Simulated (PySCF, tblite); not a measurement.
# C2H3F3O2S: deprotonation, NMR shifts, part 2 of 3

tblite 0.8.0 and PySCF 2.14.0. Atoms count from 0.

## 9. Optimising the geometry at PBE0-D3(BJ)/ma-def2-SVP

This step treats C₂H₂F₃O₂S−, `C=[S@](=O)([O-])C(F)(F)F`.

The job: settings as JSON, then the geometry in Å.

```
{"job": {"xc": "PBE0", "basis": "ma-def2-SVP", "d3": "d3bj", "grid": 1, "kind": "geom"}, "charge": -1, "multiplicity": 1}
C     -1.138943    -0.391634    -0.802244
S     -0.253040    -0.518415     0.614374
O     -0.701737     0.269351     1.755258
O      0.384797    -1.799764     0.887604
C      1.311147     0.502769     0.143622
F      2.245775     0.546824     1.114703
F      1.017487     1.787630    -0.149913
F      1.934322     0.013189    -0.949571
H     -2.060856     0.127230    -0.596008
H     -1.277352    -1.375992    -1.218938
```

Standard output:

```text
step   0  E = -924.38426703  max force = 0.035469
step   1  E = -924.38929186  max force = 0.010092
step   2  E = -924.38924772  max force = 0.017992
step   3  E = -924.39082906  max force = 0.005584
step   4  E = -924.39126969  max force = 0.003773
step   5  E = -924.39197619  max force = 0.003610
step   6  E = -924.39307166  max force = 0.008172
step   7  E = -924.39349898  max force = 0.005357
step   8  E = -924.39347099  max force = 0.005413
step   9  E = -924.39367411  max force = 0.000671
step  10  E = -924.39370424  max force = 0.000702
step  11  E = -924.39370714  max force = 0.000239
optimisation converged
```

It took 81 s on 1 thread of AMD EPYC 7R13, shared host.

Along the way: (the energy doesn't fall at every step)

```
step  energy from step 0 (eV)  largest force component (eV/Å)
   0                   0.0000                          1.8239
   1                  -0.1367                          0.5190
   2                  -0.1355                          0.9252
   3                  -0.1786                          0.2871
   4                  -0.1906                          0.1940
   5                  -0.2098                          0.1856
   6                  -0.2396                          0.4202
   7                  -0.2512                          0.2755
   8                  -0.2505                          0.2783
   9                  -0.2560                          0.0345
  10                  -0.2568                          0.0361
  11                  -0.2569                          0.0123
```

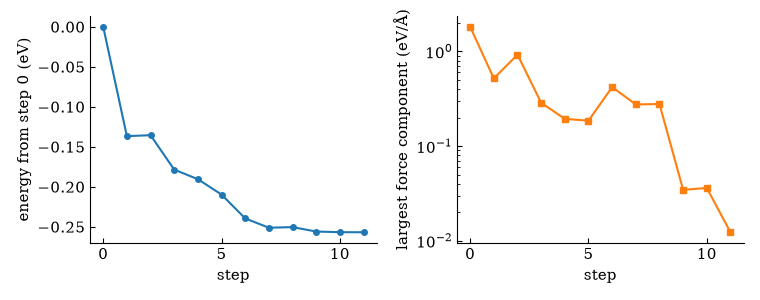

Energy and largest force along the relaxation.

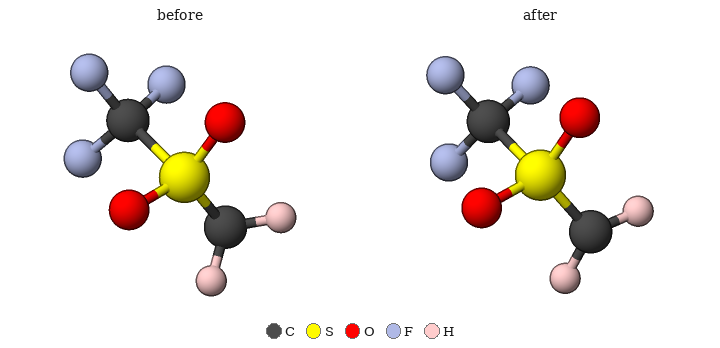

The geometry before (left) and after (right).

Distances of close pairs at the start and the end, largest changes first:

```
 bond  before (Å)  after (Å)  change (Å)
C0–S1       1.676      1.632      -0.044
S1–O2       1.457      1.481      +0.024
S1–O3       1.457      1.481      +0.023
S1–C4       1.926      1.904      -0.022
C0–H9       1.078      1.090      +0.012
C0–H8       1.078      1.090      +0.012
C4–F5       1.349      1.340      -0.008
C4–F7       1.350      1.343      -0.007
```

The next job starts from the end point, and lists it.

```
                         at the end point                value
  point group (found at 0.08 Å tolerance)                   Cs
rotational constants (GHz, main isotopes)  2.602, 1.510, 1.500
```

## 10. Harmonic vibrations (C₂H₂F₃O₂S−): PBE0-D3(BJ)/ma-def2-SVP

The job: settings as JSON, then the geometry in Å.

```
{"job": {"xc": "PBE0", "basis": "ma-def2-SVP", "d3": "d3bj", "grid": 2, "kind": "hessian"}, "charge": -1, "multiplicity": 1}
C     -1.352357    -0.636621    -0.490672
S     -0.216529    -0.502407     0.673669
O     -0.639067     0.365704     1.796605
O      0.475628    -1.779784     0.958929
C      1.285989     0.506076     0.080237
F      2.231408     0.661688     1.017380
F      0.920376     1.737342    -0.314912
F      1.876068    -0.076243    -0.976874
H     -1.974157     0.242340    -0.659278
H     -1.144609    -1.353268    -1.285150
```

Standard output:

```text
coarse grid: 10472 points
cycle   1  E = -923.9244294670  dE =  1.794e+00  |g| = 1.344e+00  |ddm| = 4.061e+00
cycle   2  E = -922.9235723967  dE =  1.001e+00  |g| = 2.656e+00  |ddm| = 4.720e+00
cycle   3  E = -924.2669312147  dE = -1.343e+00  |g| = 2.210e-01  |ddm| = 3.646e+00
cycle   4  E = -924.2738947667  dE = -6.964e-03  |g| = 1.357e-01  |ddm| = 4.158e-01
cycle   5  E = -924.2775211451  dE = -3.626e-03  |g| = 3.456e-02  |ddm| = 2.000e-01
cycle   6  E = -924.2778083214  dE = -2.872e-04  |g| = 5.287e-03  |ddm| = 6.892e-02
cycle   7  E = -924.2778135969  dE = -5.276e-06  |g| = 1.588e-03  |ddm| = 8.922e-03
final grid: 102136 points
cycle   8  E = -924.3936852354  dE = -2.248e-05  |g| = 9.980e-03  |ddm| = 5.024e-02
cycle   9  E = -924.3936472818  dE =  3.795e-05  |g| = 1.689e-02  |ddm| = 2.977e-02
cycle  10  E = -924.3937054873  dE = -5.821e-05  |g| = 1.645e-03  |ddm| = 1.973e-02
cycle  11  E = -924.3937060305  dE = -5.432e-07  |g| = 2.213e-04  |ddm| = 2.200e-03
cycle  12  E = -924.3937060392  dE = -8.647e-09  |g| = 8.801e-05  |ddm| = 4.078e-04
cycle  13  E = -924.3937060404  dE = -1.276e-09  |g| = 2.795e-05  |ddm| = 1.100e-04
cycle  14  E = -924.3937060406  dE = -1.596e-10  |g| = 5.283e-06  |ddm| = 4.584e-05
cycle  15  E = -924.3937060406  dE =  6.821e-13  |g| = 2.339e-06  |ddm| = 8.844e-06
converged SCF energy = -924.3937060406

mode    cm-1
  1      64.1
  2     172.2
  3     188.9
  4     268.0
  5     311.1
  6     321.1
  7     399.7
  8     401.2
  9     481.9
 10     510.3
 11     552.1
 12     554.1
 13     585.0
 14     744.8
 15     930.2
 16     936.5
 17    1118.7
 18    1157.2
 19    1168.4
 20    1191.7
 21    1266.2
 22    1359.6
 23    3186.7
 24    3320.4
ZPE 126.745  H(298)-E 150.209  G(298)-E 41.404 kJ/mol  S 364.93 J/(mol K)
```

Wall time 4.2 min (1 thread of AMD EPYC 7R13, shared host); peak memory 2.5 GiB.

Zero-point energy 126.75 kJ/mol (xTB gave 117.43).

## 11. Single point (C2H2F3O2S−): wB97X-D3(BJ)/ma-def2-TZVP

Geometry: PBE0-D3(BJ)/ma-def2-SVP.

The job, as its differences from that of step 10:

```diff
@@ -1,2 +1,2 @@
-{"job": {"xc": "PBE0", "basis": "ma-def2-SVP", "d3": "d3bj", "grid": 2, "kind": "hessian"}, "charge": -1, "multiplicity": 1}
+{"job": {"kind": "sp", "xc": "wB97X", "basis": "ma-def2-TZVP", "d3": "d3bj", "grid": 2}, "charge": -1, "multiplicity": 1}
 C     -1.352357    -0.636621    -0.490672
```

Standard output:

```text
coarse grid: 10472 points
cycle   1  E = -925.4930394176  dE =  1.940e+00  |g| = 1.504e+00  |ddm| = 2.711e+00
cycle   2  E = -925.2089374306  dE =  2.841e-01  |g| = 2.081e+00  |ddm| = 2.111e+00
cycle   3  E = -925.9062847197  dE = -6.973e-01  |g| = 1.138e-01  |ddm| = 1.244e+00
cycle   4  E = -925.9081841741  dE = -1.899e-03  |g| = 7.117e-02  |ddm| = 1.442e-01
cycle   5  E = -925.9091332775  dE = -9.491e-04  |g| = 1.514e-02  |ddm| = 5.601e-02
cycle   6  E = -925.9091836957  dE = -5.042e-05  |g| = 4.358e-03  |ddm| = 1.969e-02
cycle   7  E = -925.9091890524  dE = -5.357e-06  |g| = 1.227e-03  |ddm| = 6.932e-03
final grid: 102136 points
cycle   8  E = -925.9241646818  dE = -7.685e-05  |g| = 8.486e-03  |ddm| = 3.913e-02
cycle   9  E = -925.9241641427  dE =  5.391e-07  |g| = 8.518e-03  |ddm| = 8.284e-03
cycle  10  E = -925.9241744647  dE = -1.032e-05  |g| = 7.937e-04  |ddm| = 4.240e-03
cycle  11  E = -925.9241745646  dE = -9.993e-08  |g| = 3.706e-04  |ddm| = 8.622e-04
cycle  12  E = -925.9241745913  dE = -2.669e-08  |g| = 9.792e-05  |ddm| = 4.605e-04
cycle  13  E = -925.9241745942  dE = -2.855e-09  |g| = 3.400e-05  |ddm| = 1.991e-04
converged SCF energy = -925.9241745942
```

It took 18 s on 1 thread of AMD EPYC 7R13, shared host; peak memory 1.3 GiB.

## 12. Single point (C2H3F3O2S): wB97X-D3(BJ)/ma-def2-TZVP in benzonitrile

Geometry: PBE0-D3(BJ)/ma-def2-SVP.

The job: settings as JSON, then the geometry in Å.

```
{"job": {"kind": "sp", "xc": "wB97X", "basis": "ma-def2-TZVP", "d3": "d3bj", "grid": 2, "solvent": "benzonitrile"}, "charge": 0, "multiplicity": 1}
C     -1.271681    -0.207004    -0.686794
S     -0.208486    -0.365076     0.729137
O     -0.706059     0.476166     1.809399
O      0.122943    -1.768562     0.935277
C      1.361320     0.463302     0.107120
F      2.259942     0.442245     1.065242
F      1.097080     1.716557    -0.233706
F      1.822914    -0.181113    -0.954674
H     -1.433939     0.857331    -0.896868
H     -2.213827    -0.689598    -0.391164
H     -0.820312    -0.735040    -1.535894
```

Standard output:

```text
final grid: 107512 points
cycle   1  E = -926.5064345772  dE = -1.588e-03  |g| = 3.776e-02  |ddm| = 2.416e-01
cycle   2  E = -926.5064780221  dE = -4.344e-05  |g| = 4.326e-02  |ddm| = 6.640e-02
cycle   3  E = -926.5067873601  dE = -3.093e-04  |g| = 4.572e-03  |ddm| = 2.473e-02
cycle   4  E = -926.5067992451  dE = -1.189e-05  |g| = 1.738e-03  |ddm| = 1.603e-02
cycle   5  E = -926.5068001895  dE = -9.443e-07  |g| = 5.914e-04  |ddm| = 3.226e-03
cycle   6  E = -926.5068002668  dE = -7.729e-08  |g| = 1.617e-04  |ddm| = 7.354e-04
cycle   7  E = -926.5068002740  dE = -7.194e-09  |g| = 5.454e-05  |ddm| = 3.243e-04
converged SCF energy = -926.5068002740
```

It took 16 s on 1 thread of AMD EPYC 7R13, shared host; peak memory 1.6 GiB.

## 13. Single point (C2H2F3O2S−): wB97X-D3(BJ)/ma-def2-TZVP in benzonitrile

Geometry: PBE0-D3(BJ)/ma-def2-SVP.

The job: settings as JSON, then the geometry in Å.

```
{"job": {"kind": "sp", "xc": "wB97X", "basis": "ma-def2-TZVP", "d3": "d3bj", "grid": 2, "solvent": "benzonitrile"}, "charge": -1, "multiplicity": 1}
C     -1.352357    -0.636621    -0.490672
S     -0.216529    -0.502407     0.673669
O     -0.639067     0.365704     1.796605
O      0.475628    -1.779784     0.958929
C      1.285989     0.506076     0.080237
F      2.231408     0.661688     1.017380
F      0.920376     1.737342    -0.314912
F      1.876068    -0.076243    -0.976874
H     -1.974157     0.242340    -0.659278
H     -1.144609    -1.353268    -1.285150
```

Standard output:

```text
final grid: 102136 points
cycle   1  E = -926.0080476012  dE = -1.679e-03  |g| = 2.663e-02  |ddm| = 3.603e-01
cycle   2  E = -926.0082066103  dE = -1.590e-04  |g| = 2.224e-02  |ddm| = 1.151e-01
cycle   3  E = -926.0082917013  dE = -8.509e-05  |g| = 5.393e-03  |ddm| = 2.779e-02
cycle   4  E = -926.0083034966  dE = -1.180e-05  |g| = 2.495e-03  |ddm| = 3.092e-02
cycle   5  E = -926.0083058677  dE = -2.371e-06  |g| = 7.001e-04  |ddm| = 1.386e-02
cycle   6  E = -926.0083060421  dE = -1.743e-07  |g| = 2.676e-04  |ddm| = 3.655e-03
cycle   7  E = -926.0083060728  dE = -3.076e-08  |g| = 8.838e-05  |ddm| = 1.377e-03
cycle   8  E = -926.0083060797  dE = -6.857e-09  |g| = 2.483e-05  |ddm| = 8.475e-04
converged SCF energy = -926.0083060797
```

It took 17 s on 1 thread of AMD EPYC 7R13, shared host; peak memory 1.5 GiB.

## 14. Deprotonation: wB97X-D3(BJ)/ma-def2-TZVP

This step combines the energies above: geometries from PBE0-D3(BJ)/ma-def2-SVP, zero-point and thermal terms from PBE0-D3(BJ)/ma-def2-SVP.

The job: settings as JSON, then the geometry in Å.

```
{"job": {"kind": "ac", "geom": {"xc": "PBE0", "basis": "ma-def2-SVP", "d3": "d3bj", "grid": 1}, "hess": 1, "level": {"xc": "wB97X", "basis": "ma-def2-TZVP", "d3": "d3bj", "solvents": ["benzonitrile"]}}, "charge": 0, "multiplicity": 1}
C     -1.271681    -0.207004    -0.686794
S     -0.208486    -0.365076     0.729137
O     -0.706059     0.476166     1.809399
O      0.122943    -1.768562     0.935277
C      1.361320     0.463302     0.107120
F      2.259942     0.442245     1.065242
F      1.097080     1.716557    -0.233706
F      1.822914    -0.181113    -0.954674
H     -1.433939     0.857331    -0.896868
H     -2.213827    -0.689598    -0.391164
H     -0.820312    -0.735040    -1.535894
```

Output (the driver's rows laid out field by field):

```text
deprotonation site by site, wB97X-D3(BJ)/ma-def2-TZVP // PBE0-D3(BJ)/ma-def2-SVP

row 1
  formula                 C2H2F3O2S
  charge                  -1
  multiplicity            1
  smiles                  C=[S@](=O)([O-])C(F)(F)F
  kept                    yes
  pieces                  1
  point_group             Cs
  atom                    0
  element                 C
  electronic              1495.83
  enthalpy                1464.48
  free_energy             1433.88
  solution                benzonitrile 1246.84
  share_gas               1.0
  share_solution          benzonitrile 1.0
```

Wall time 12 min (1 thread of AMD EPYC 7R13, shared host); peak memory 1.5 GiB.

Energy needed to remove a proton (kJ/mol, gas phase, 298 K for the thermal columns):

```
site                   product  electronic  enthalpy  free energy
  C0  C=[S@](=O)([O-])C(F)(F)F      1495.8    1464.5       1433.9
```

Free energies in a continuum (kJ/mol, same sign; the bare proton is left unsolvated, so these are no solution acidities or basicities): benzonitrile: C0 1246.8.

## 15. NMR shifts: GIAO PBE0/pcSseg-1

The job, as its differences from that of step 14:

```diff
@@ -1,2 +1,2 @@
-{"job": {"kind": "ac", "geom": {"xc": "PBE0", "basis": "ma-def2-SVP", "d3": "d3bj", "grid": 1}, "hess": 1, "level": {"xc": "wB97X", "basis": "ma-def2-TZVP", "d3": "d3bj", "solvents": ["benzonitrile"]}}, "charge": 0, "multiplicity": 1}
+{"job": {"kind": "nmr", "xc": "PBE0", "basis": "pcSseg-1", "pop": false}, "charge": 0, "multiplicity": 1}
 C     -1.271681    -0.207004    -0.686794
```

With the program's defaults for keys left out, this is: GIAO PBE0/pcSseg-1 NMR shielding, non-relativistic, gas phase.

Standard output:

```text
coarse grid: 11088 points
cycle   1  E = -924.9163721476  dE =  2.003e+00  |g| = 1.452e+00  |ddm| = 3.211e+00
cycle   2  E = -923.5956964197  dE =  1.321e+00  |g| = 3.069e+00  |ddm| = 3.167e+00
cycle   3  E = -925.2903847645  dE = -1.695e+00  |g| = 2.182e-01  |ddm| = 2.397e+00
cycle   4  E = -925.2952245608  dE = -4.840e-03  |g| = 1.577e-01  |ddm| = 2.622e-01
cycle   5  E = -925.2993958483  dE = -4.171e-03  |g| = 2.087e-02  |ddm| = 1.020e-01
cycle   6  E = -925.2994809667  dE = -8.512e-05  |g| = 5.294e-03  |ddm| = 2.058e-02
cycle   7  E = -925.2994855146  dE = -4.548e-06  |g| = 1.551e-03  |ddm| = 3.781e-03
final grid: 107512 points
cycle   8  E = -925.3874035999  dE = -2.867e-05  |g| = 1.241e-02  |ddm| = 2.331e-02
cycle   9  E = -925.3873587976  dE =  4.480e-05  |g| = 1.978e-02  |ddm| = 2.296e-02
cycle  10  E = -925.3874320926  dE = -7.330e-05  |g| = 2.635e-03  |ddm| = 1.505e-02
cycle  11  E = -925.3874333701  dE = -1.277e-06  |g| = 2.366e-04  |ddm| = 2.058e-03
cycle  12  E = -925.3874333755  dE = -5.392e-09  |g| = 1.766e-04  |ddm| = 2.642e-04
cycle  13  E = -925.3874333805  dE = -5.002e-09  |g| = 5.708e-05  |ddm| = 1.507e-04
cycle  14  E = -925.3874333810  dE = -5.700e-10  |g| = 1.463e-05  |ddm| = 4.608e-05
converged SCF energy = -925.3874333810

GIAO shielding tensors (ppm)
atom      isotropic    diamagn.    paramagn.     s11        s22        s33       span
  0 C      144.542     257.150    -112.608    117.297    128.493    187.836     70.539
  1 S      183.112    1051.298    -868.186     19.819    164.614    364.904    345.086
  2 O      115.989     397.880    -281.892     48.675    101.283    198.008    149.333
  3 O      115.930     397.859    -281.929     49.391    101.567    196.831    147.439
  4 C       57.474     249.398    -191.924     50.303     60.504     61.616     11.314
  5 F      274.464     469.857    -195.393    214.300    262.563    346.531    132.230
  6 F      266.958     473.937    -206.980    203.302    249.989    347.582    144.280
  7 F      267.261     473.812    -206.551    203.738    250.359    347.687    143.949
  8 H       28.490      30.297      -1.807     24.923     27.186     33.362      8.440
  9 H       28.314      28.166       0.148     25.890     26.077     32.975      7.085
 10 H       28.496      30.318      -1.821     24.950     27.201     33.337      8.388
```

It took 12 s on 1 thread of AMD EPYC 7R13, shared host; peak memory 1.1 GiB.

No reference compound was run at this level, so shieldings alone are listed. Atoms listed in one row are averaged.

```
      atoms                              environment  σ (ppm)
         C4                               CF3 carbon     57.5
         C0                methyl carbon bonded to S    144.5
H8, H9, H10  hydrogen on a methyl carbon bonded to S    28.43
         S1                           sulfone sulfur      183
     O2, O3                               S=O oxygen    116.0
 F5, F6, F7                fluorine of an SCF3 group    269.6
```

## 16. NMR shifts (C2H2F3O2S−): GIAO PBE0/pcSseg-1

The job: settings as JSON, then the geometry in Å.

```
{"job": {"kind": "nmr", "xc": "PBE0", "basis": "pcSseg-1", "pop": false}, "charge": -1, "multiplicity": 1}
C     -1.352357    -0.636621    -0.490672
S     -0.216529    -0.502407     0.673669
O     -0.639067     0.365704     1.796605
O      0.475628    -1.779784     0.958929
C      1.285989     0.506076     0.080237
F      2.231408     0.661688     1.017380
F      0.920376     1.737342    -0.314912
F      1.876068    -0.076243    -0.976874
H     -1.974157     0.242340    -0.659278
H     -1.144609    -1.353268    -1.285150
```

Method: GIAO PBE0/pcSseg-1 NMR shielding, non-relativistic, gas phase.

Standard output:

```text
coarse grid: 10472 points
cycle   1  E = -924.3507891807  dE =  1.854e+00  |g| = 1.442e+00  |ddm| = 3.209e+00
cycle   2  E = -923.3457231750  dE =  1.005e+00  |g| = 2.762e+00  |ddm| = 3.025e+00
cycle   3  E = -924.7166083251  dE = -1.371e+00  |g| = 2.241e-01  |ddm| = 2.267e+00
cycle   4  E = -924.7238212567  dE = -7.213e-03  |g| = 1.310e-01  |ddm| = 2.842e-01
cycle   5  E = -924.7268656291  dE = -3.044e-03  |g| = 3.892e-02  |ddm| = 1.261e-01
cycle   6  E = -924.7272014412  dE = -3.358e-04  |g| = 5.195e-03  |ddm| = 4.412e-02
cycle   7  E = -924.7272065188  dE = -5.078e-06  |g| = 1.544e-03  |ddm| = 6.060e-03
final grid: 102136 points
cycle   8  E = -924.8159225492  dE = -3.099e-05  |g| = 1.057e-02  |ddm| = 2.074e-02
cycle   9  E = -924.8158856023  dE =  3.695e-05  |g| = 1.748e-02  |ddm| = 2.108e-02
cycle  10  E = -924.8159428031  dE = -5.720e-05  |g| = 1.558e-03  |ddm| = 1.398e-02
cycle  11  E = -924.8159432350  dE = -4.319e-07  |g| = 2.807e-04  |ddm| = 1.349e-03
cycle  12  E = -924.8159432492  dE = -1.415e-08  |g| = 8.951e-05  |ddm| = 2.774e-04
cycle  13  E = -924.8159432503  dE = -1.165e-09  |g| = 2.975e-05  |ddm| = 8.270e-05
cycle  14  E = -924.8159432505  dE = -1.680e-10  |g| = 5.151e-06  |ddm| = 2.834e-05
converged SCF energy = -924.8159432505

GIAO shielding tensors (ppm)
atom      isotropic    diamagn.    paramagn.     s11        s22        s33       span
  0 C      156.825     260.584    -103.759    127.677    133.158    209.639     81.962
  1 S      149.114    1048.864    -899.750     46.231    156.564    244.548    198.317
  2 O      132.044     401.109    -269.065     88.618    110.177    197.336    108.718
  3 O      131.886     400.460    -268.574     88.620    110.543    196.496    107.877
  4 C       51.194     250.261    -199.066     47.559     48.097     57.927     10.368
  5 F      277.256     473.021    -195.765    199.106    273.438    359.224    160.118
  6 F      280.557     475.943    -195.386    201.580    271.697    368.394    166.814
  7 F      280.471     475.374    -194.903    201.804    271.424    368.185    166.381
  8 H       29.952      32.388      -2.435     25.892     27.518     36.447     10.555
  9 H       29.958      32.122      -2.164     25.886     27.527     36.460     10.574
```

It took 11 s on 1 thread of AMD EPYC 7R13, shared host; peak memory 1.1 GiB.

No reference compound was run at this level, so shieldings alone are listed. Atoms listed in one row are averaged.

```
     atoms                                                      environment  σ (ppm)
        C4                                                       CF3 carbon     51.2
        C0                carbon double-bonded to a heavier main-group atom    156.8
    H8, H9  hydrogen on a carbon double-bonded to a heavier main-group atom    29.95
        S1                                        sulfur bonded to 2 C, 2 O      149
    O2, O3                                   oxygen of an anionic S–O group    132.0
F5, F6, F7                                        fluorine of an SCF3 group    279.4
```

## 17. Spectra of the species

The job: settings as JSON, then the geometry in Å.

```
{"job": {"kind": "ac", "geom": {"xc": "PBE0", "basis": "ma-def2-SVP", "d3": "d3bj", "grid": 1}, "hess": 1, "level": {"xc": "wB97X", "basis": "ma-def2-TZVP", "d3": "d3bj", "solvents": ["benzonitrile"]}, "spectra": true}, "charge": 0, "multiplicity": 1}
C     -1.271681    -0.207004    -0.686794
S     -0.208486    -0.365076     0.729137
O     -0.706059     0.476166     1.809399
O      0.122943    -1.768562     0.935277
C      1.361320     0.463302     0.107120
F      2.259942     0.442245     1.065242
F      1.097080     1.716557    -0.233706
F      1.822914    -0.181113    -0.954674
H     -1.433939     0.857331    -0.896868
H     -2.213827    -0.689598    -0.391164
H     -0.820312    -0.735040    -1.535894
```

Standard output:

```text
nmr CS(=O)(=O)C(F)(F)F +0: GIAO PBE0/pcSseg-1 NMR shielding, non-relativistic, gas phase
nmr C=[S@](=O)([O-])C(F)(F)F -1: GIAO PBE0/pcSseg-1 NMR shielding, non-relativistic, gas phase
```

Run time: 23 s. Hardware: 1 thread of AMD EPYC 7R13, shared host; peak memory 1.1 GiB.

This step only lists the spectra that were run on the species above.

## 18. Single point (C2H3F3O2S): HF/aug-cc-pVDZ

Geometry: PBE0-D3(BJ)/ma-def2-SVP.

The job, as its differences from that of step 17:

```diff
@@ -1,2 +1,2 @@
-{"job": {"kind": "ac", "geom": {"xc": "PBE0", "basis": "ma-def2-SVP", "d3": "d3bj", "grid": 1}, "hess": 1, "level": {"xc": "wB97X", "basis": "ma-def2-TZVP", "d3": "d3bj", "solvents": ["benzonitrile"]}, "spectra": true}, "charge": 0, "multiplicity": 1}
+{"job": {"kind": "sp", "xc": "HF", "basis": "aug-cc-pVDZ", "grid": 2}, "charge": 0, "multiplicity": 1}
 C     -1.271681    -0.207004    -0.686794
```

Standard output:

```text
final grid: 107512 points
cycle   1  E = -922.6418336936  dE =  2.376e+00  |g| = 1.341e+00  |ddm| = 5.961e+00
cycle   2  E = -922.8112516628  dE = -1.694e-01  |g| = 1.072e+00  |ddm| = 3.787e+00
cycle   3  E = -923.0211783374  dE = -2.099e-01  |g| = 1.017e-01  |ddm| = 1.653e+00
cycle   4  E = -923.0239165980  dE = -2.738e-03  |g| = 3.274e-02  |ddm| = 3.014e-01
cycle   5  E = -923.0242412330  dE = -3.246e-04  |g| = 9.413e-03  |ddm| = 9.691e-02
cycle   6  E = -923.0242656786  dE = -2.445e-05  |g| = 2.538e-03  |ddm| = 2.181e-02
cycle   7  E = -923.0242689790  dE = -3.300e-06  |g| = 6.830e-04  |ddm| = 7.758e-03
cycle   8  E = -923.0242692786  dE = -2.996e-07  |g| = 2.182e-04  |ddm| = 2.373e-03
cycle   9  E = -923.0242693150  dE = -3.639e-08  |g| = 6.755e-05  |ddm| = 8.333e-04
cycle  10  E = -923.0242693180  dE = -3.035e-09  |g| = 2.579e-05  |ddm| = 2.347e-04
converged SCF energy = -923.0242693180
```

Run time: 3.7 s. Hardware: 1 thread of AMD EPYC 7R13, shared host.

(Continued in part 3 of 3.)
